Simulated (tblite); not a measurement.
C4H13B2N: geometry relaxation

The run: geometry relaxation of C4H13B2N. Method and program: GFN2-xTB geometry optimisation, gas phase (tblite 0.8.0).

It belongs to a series of runs on one base structure; here: H on N replaced by tBu.

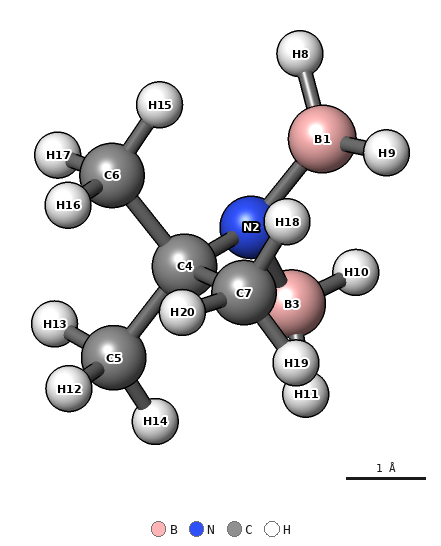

*The structure as given in the input (ball-and-stick view, seen at a tilt; atoms are numbered from 1 in the order of the input).*

Bond lengths as drawn: B–H 1.18 to 1.20 Å, B–N 1.48 to 1.50 Å, C–C 1.52 to 1.53 Å, C–H 1.09 to 1.13 Å and C–N 1.42 Å.

**Key numbers**

- outcome: converged
- total energy: −561.7500 eV
- hardware: 1 CPU thread, shared host
- peak memory: 0.18 GiB

**The input**
```
{"job": {"kind": "relax", "xc": "GFN2-xTB", "basis": "xTB"}, "charge": 0, "multiplicity": 1}
B      1.409000     1.326800    -0.875800
N      1.010700    -0.013600    -0.378100
B      2.060500    -0.799600     0.347800
C     -0.337300    -0.166800     0.026500
C     -0.721100    -1.536000     0.552300
C     -1.174100     0.064900    -1.221500
C     -0.793700     0.916400     1.012700
H      1.549900     1.464100    -2.040600
H      1.339400     2.246700    -0.144600
H      3.198600    -0.562000     0.092300
H      1.912800    -1.088900     1.500800
H     -1.778500    -1.546400     0.938600
H     -0.685900    -2.214900    -0.334600
H     -0.029800    -1.922900     1.304500
H     -0.904500     1.038100    -1.679800
H     -2.231300     0.073800    -0.840700
H     -1.026200    -0.727700    -1.971100
H     -0.617100     1.899400     0.552200
H     -0.305600     0.805900     2.009400
H     -1.880700     0.753700     1.146800
```

The first line tells a small driver script what to run in tblite; the rest is the geometry in Å.

Run as:
```bash
OMP_NUM_THREADS=1 python <driver script> task.json out
```

**Output**
```
step      E/eV     max force
  0    -560.21514    3.941
  1    -560.58636    1.613
  2    -560.73184    1.395
  3    -560.84701    1.030
  4    -560.93516    0.525
  5    -560.97334    0.444
  6    -561.00034    0.432
  7    -561.03654    0.497
  8    -561.07223    0.600
  9    -561.11571    0.592
 10    -561.16868    0.573
 11    -561.22465    0.608
 12    -561.26926    0.611
 13    -561.30270    0.451
 14    -561.33514    0.347
 15    -561.36384    0.328
 16    -561.38576    0.357
 17    -561.39885    0.346
 18    -561.40970    0.296
 19    -561.42368    0.325
 20    -561.44004    0.387
 21    -561.45855    0.408
 22    -561.47727    0.403
 23    -561.49904    0.316
 24    -561.52069    0.381
 25    -561.55601    0.463
 26    -561.58862    0.456
 27    -561.61612    0.404
 28    -561.63356    0.378
 29    -561.63153    0.578
 30    -561.65802    0.326
 31    -561.66871    0.229
 32    -561.68497    0.355
 33    -561.69465    0.324
 34    -561.70573    0.225
 35    -561.71400    0.174
 36    -561.72014    0.164
 37    -561.72460    0.160
 38    -561.72860    0.141
 39    -561.73108    0.253
 40    -561.73460    0.144
 41    -561.73712    0.128
 42    -561.73997    0.104
 43    -561.74143    0.079
 44    -561.74339    0.087
 45    -561.74440    0.084
 46    -561.74527    0.063
 47    -561.74602    0.050
 48    -561.74674    0.058
 49    -561.74723    0.052
 50    -561.74760    0.053
 51    -561.74792    0.044
 52    -561.74819    0.037
 53    -561.74839    0.035
 54    -561.74853    0.027
 55    -561.74864    0.025
 56    -561.74875    0.024
 57    -561.74886    0.028
 58    -561.74897    0.025
 59    -561.74908    0.024
 60    -561.74920    0.024
 61    -561.74931    0.026
 62    -561.74939    0.024
 63    -561.74944    0.019
 64    -561.74948    0.016
 65    -561.74952    0.019
 66    -561.74956    0.018
 67    -561.74961    0.015
 68    -561.74966    0.017
 69    -561.74970    0.013
 70    -561.74974    0.013
 71    -561.74978    0.013
 72    -561.74984    0.022
 73    -561.74990    0.023
 74    -561.74995    0.015
 75    -561.74998    0.011
 76    -561.75001    0.010
```

**Trajectory as extended XYZ (Å, eV, eV/Å), 5 of the 77 frames kept, from step=0 to step=76**
```
20
Properties=species:S:1:pos:R:3:forces:R:3 step=0 energy=-560.21514
B     1.4090    1.3268   -0.8758   -0.4980  -0.9800  -0.3440
N     1.0107   -0.0136   -0.3781    3.4870  -1.0190   1.5270
B     2.0605   -0.7996    0.3478   -0.6550   2.6380  -0.2940
C    -0.3373   -0.1668    0.0265   -1.2110   0.5920   0.3950
C    -0.7211   -1.5360    0.5523   -0.4960  -1.1010  -0.4600
C    -1.1741    0.0649   -1.2215   -1.1960   0.2980  -0.3080
C    -0.7937    0.9164    1.0127   -0.4420  -0.1080   0.7280
H     1.5499    1.4641   -2.0406    0.5040   0.0050   0.2660
H     1.3394    2.2467   -0.1446    0.1180  -0.0410  -0.1770
H     3.1986   -0.5620    0.0923   -0.3670  -0.2810  -0.4120
H     1.9128   -1.0889    1.5008   -0.3060  -0.5490  -0.7960
H    -1.7785   -1.5464    0.9386    1.1490   0.0600  -0.3000
H    -0.6859   -2.2149   -0.3346   -0.0260   0.1510   0.8350
H    -0.0298   -1.9229    1.3045   -0.4050   0.1850  -0.1150
H    -0.9045    1.0381   -1.6798   -0.3710  -0.5580   0.2520
H    -2.2313    0.0738   -0.8407    0.7170   0.0230  -1.0310
H    -1.0262   -0.7277   -1.9711   -0.1580   0.3580   0.3060
H    -0.6171    1.8994    0.5522   -0.1710  -0.3760   0.6240
H    -0.3056    0.8059    2.0094   -0.2180   0.2860  -0.8740
H    -1.8807    0.7537    1.1468    0.5420   0.4180   0.1790
20
Properties=species:S:1:pos:R:3:forces:R:3 step=19 energy=-561.42368
B     1.4305    1.2298   -0.9313    0.0030   0.0820   0.0000
N     0.9692    0.0604   -0.2216   -0.0830   0.2050  -0.0050
B     2.0575   -0.6128    0.3211   -0.0630  -0.0920  -0.0460
C    -0.4653   -0.1105    0.0852    0.3220  -0.0330  -0.0270
C    -0.7553   -1.5351    0.5759    0.0620   0.2320  -0.0530
C    -1.2018    0.1168   -1.2479    0.1130  -0.0320   0.2610
C    -0.8866    0.9050    1.1604    0.0460  -0.1550  -0.1900
H     2.0944    1.0626   -1.8753    0.2130   0.0500  -0.0590
H     1.2006    2.3313   -0.5855   -0.2670  -0.0980  -0.0300
H     3.1255   -0.2594    0.0000    0.1240  -0.0800  -0.0860
H     1.9446   -1.4798    1.0878   -0.0120  -0.0900   0.1740
H    -1.7931   -1.6177    0.8881   -0.0180  -0.0120  -0.0740
H    -0.5637   -2.2351   -0.2354    0.0240  -0.0710   0.1730
H    -0.1198   -1.7707    1.4252   -0.1230  -0.0720  -0.0670
H    -0.9349    1.0924   -1.6531   -0.1080  -0.0430   0.0180
H    -2.2762    0.0511   -1.1052   -0.0540   0.0250  -0.0450
H    -0.8837   -0.6503   -1.9547   -0.0930   0.1120  -0.0060
H    -0.7345    1.9198    0.8001   -0.0430  -0.0490   0.0710
H    -0.2771    0.7465    2.0489   -0.0780   0.0660  -0.0140
H    -1.9355    0.7662    1.4142    0.0360   0.0550   0.0050
20
Properties=species:S:1:pos:R:3:forces:R:3 step=38 energy=-561.72860
B     1.4226    1.2687   -0.9721    0.0300  -0.0940   0.0640
N     1.0399    0.1167   -0.2365   -0.0850  -0.0110   0.0110
B     2.0660   -0.7212    0.2691   -0.0900  -0.0150  -0.0880
C    -0.3992   -0.0795    0.0825   -0.0390   0.0300  -0.0010
C    -0.7163   -1.4958    0.5767    0.0180   0.0160  -0.0240
C    -1.2262    0.1534   -1.1909   -0.0140  -0.0240   0.0040
C    -0.8448    0.9024    1.1749    0.0370   0.0230  -0.0130
H     2.5251    1.3538   -1.3395    0.0810   0.0270  -0.0020
H     0.6802    2.1391   -1.2196    0.0140   0.0220   0.0680
H     3.1519   -0.5898   -0.1418    0.0200   0.0840  -0.0060
H     1.8929   -1.5515    1.0722   -0.1350   0.0080   0.0400
H    -1.7951   -1.6162    0.6583    0.0150   0.0300  -0.0370
H    -0.3427   -2.2411   -0.1201    0.0680  -0.0200   0.0350
H    -0.2932   -1.6685    1.5600    0.0610  -0.0700  -0.0030
H    -1.0954    1.1624   -1.5653   -0.0770  -0.0330  -0.0030
H    -2.2823   -0.0006   -0.9831   -0.0010  -0.0240  -0.0060
H    -0.9161   -0.5407   -1.9693   -0.0090  -0.0130   0.0100
H    -0.7154    1.9305    0.8492    0.0210   0.0170  -0.0020
H    -0.2614    0.7485    2.0807    0.0260   0.0140  -0.0220
H    -1.8957    0.7401    1.4116    0.0590   0.0320  -0.0230
20
Properties=species:S:1:pos:R:3:forces:R:3 step=57 energy=-561.74886
B     1.4318    1.2798   -0.9462   -0.0140   0.0020  -0.0170
N     1.0271    0.1106   -0.2559    0.0020  -0.0020   0.0050
B     2.0402   -0.7299    0.2632   -0.0090  -0.0010  -0.0260
C    -0.4069   -0.0807    0.0707   -0.0080   0.0020   0.0020
C    -0.7060   -1.4996    0.5692   -0.0030  -0.0040   0.0010
C    -1.2529    0.1323   -1.1933   -0.0030  -0.0010  -0.0090
C    -0.8179    0.9193    1.1576    0.0040   0.0070   0.0070
H     2.5402    1.3680   -1.3051   -0.0100   0.0130   0.0100
H     0.6956    2.1687   -1.1520    0.0150  -0.0190   0.0110
H     3.1357   -0.5888   -0.1194   -0.0030   0.0130   0.0020
H     1.8295   -1.5427    1.0750    0.0050  -0.0170   0.0080
H    -1.7831   -1.6388    0.6327    0.0080   0.0070  -0.0030
H    -0.3025   -2.2374   -0.1203    0.0040  -0.0030   0.0120
H    -0.2872   -1.6741    1.5549   -0.0130  -0.0010   0.0020
H    -1.1586    1.1428   -1.5748    0.0040   0.0000   0.0030
H    -2.3022   -0.0511   -0.9735    0.0050   0.0010   0.0060
H    -0.9369   -0.5598   -1.9708    0.0080   0.0020  -0.0090
H    -0.6668    1.9404    0.8192   -0.0020   0.0040  -0.0100
H    -0.2176    0.7630    2.0515    0.0030   0.0000   0.0070
H    -1.8668    0.7886    1.4143    0.0070  -0.0030  -0.0040
20
Properties=species:S:1:pos:R:3:forces:R:3 step=76 energy=-561.75001
B     1.4277    1.2829   -0.9402    0.0000   0.0000   0.0050
N     1.0275    0.1090   -0.2548   -0.0070  -0.0030   0.0010
B     2.0394   -0.7410    0.2491    0.0000  -0.0010   0.0010
C    -0.4068   -0.0829    0.0715    0.0010   0.0020  -0.0020
C    -0.7099   -1.4985    0.5783    0.0030   0.0090   0.0030
C    -1.2501    0.1297   -1.1945    0.0040   0.0020  -0.0010
C    -0.8139    0.9235    1.1545    0.0000  -0.0010  -0.0030
H     2.5374    1.3833   -1.2905    0.0000   0.0010   0.0040
H     0.6877    2.1671   -1.1467    0.0010  -0.0010   0.0020
H     3.1381   -0.5754   -0.1138    0.0030  -0.0030  -0.0060
H     1.8267   -1.5807    1.0332    0.0030  -0.0070  -0.0010
H    -1.7878   -1.6394    0.6226    0.0050   0.0030  -0.0020
H    -0.2908   -2.2440   -0.0929   -0.0070   0.0060   0.0010
H    -0.3115   -1.6599    1.5751    0.0050   0.0010  -0.0030
H    -1.1615    1.1439   -1.5672   -0.0020   0.0030  -0.0060
H    -2.2990   -0.0624   -0.9806    0.0050  -0.0070   0.0020
H    -0.9233   -0.5527   -1.9764   -0.0040  -0.0060   0.0010
H    -0.6685    1.9424    0.8067   -0.0050   0.0000   0.0010
H    -0.2062    0.7754    2.0451   -0.0050   0.0020   0.0010
H    -1.8604    0.7904    1.4185    0.0020   0.0010   0.0020
```

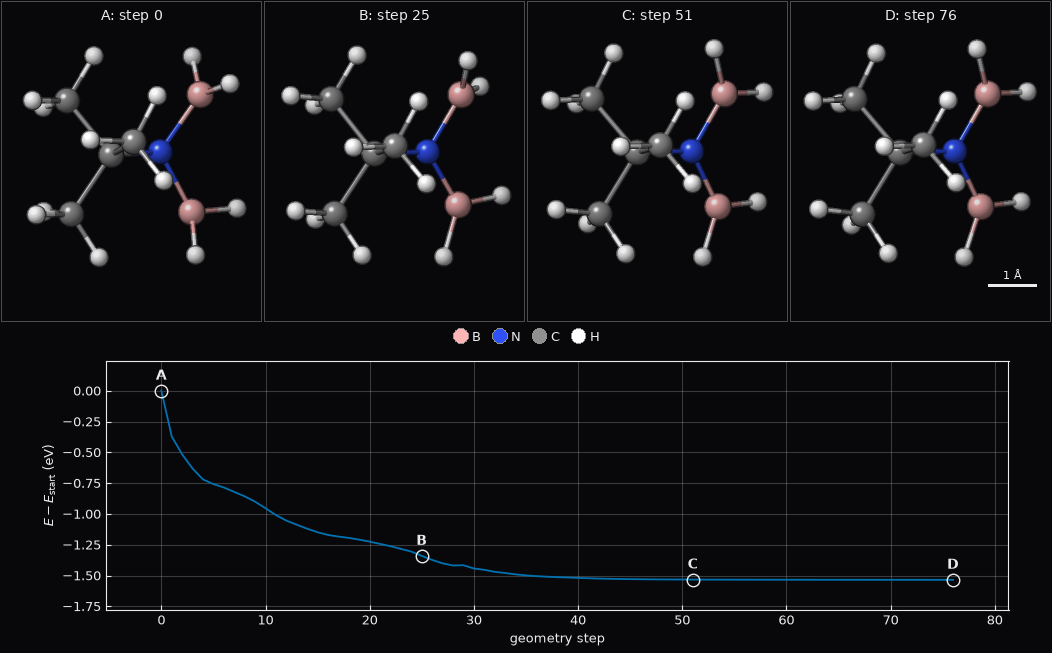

*Frames of the relaxation (ball-and-stick view, seen at a tilt) above the curves, on which the letters mark them (steps are counted from 0).*

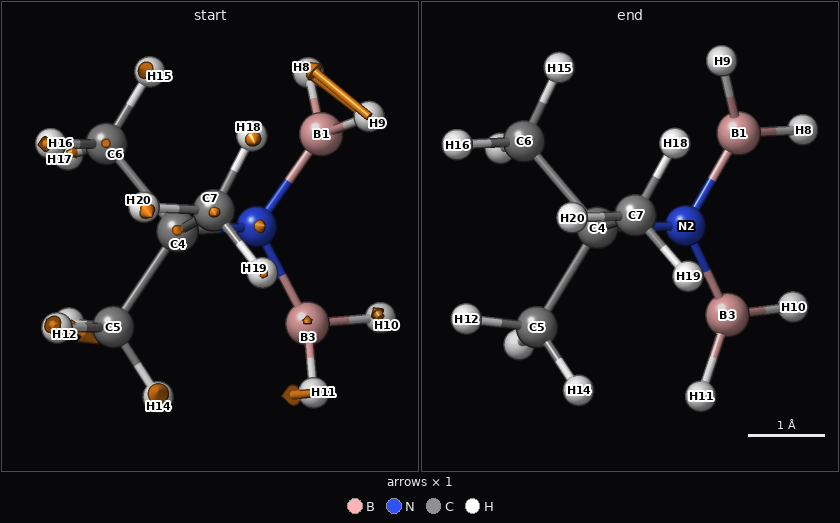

*Before (left) and after (right) the relaxation, at one scale (ball-and-stick view, seen at a tilt). The orange arrows give the displacements, at true length.*

H8 moves most after the best rigid fit: 1.23 Å. Largest moves by element: H 1.23 Å, N 0.18 Å, C 0.13 Å, B 0.12 Å. Among the contacts that change: N2–B3 1.499 → 1.414 Å, N2–C4 1.416 → 1.483 Å, B1–N2 1.484 → 1.417 Å, C5–H12 1.126 → 1.088 Å. Among the angles that change: H10–B3–H11 111.9° → 118.8°, C4–C6–H16 103.9° → 110.1°, C6–C4–C7 104.9° → 110.2°. The energy falls by 1.535 eV in 76 geometry steps. The largest force component goes from 3.5 to 0.009 eV/Å. (Atoms are counted from 1 in the order of the input.)

Timing: the GFN2-xTB geometry optimisation behind this (20 atoms in its input) took 0.47 s on one thread of Arm Neoverse V1. The machine was shared, so the time is rough.
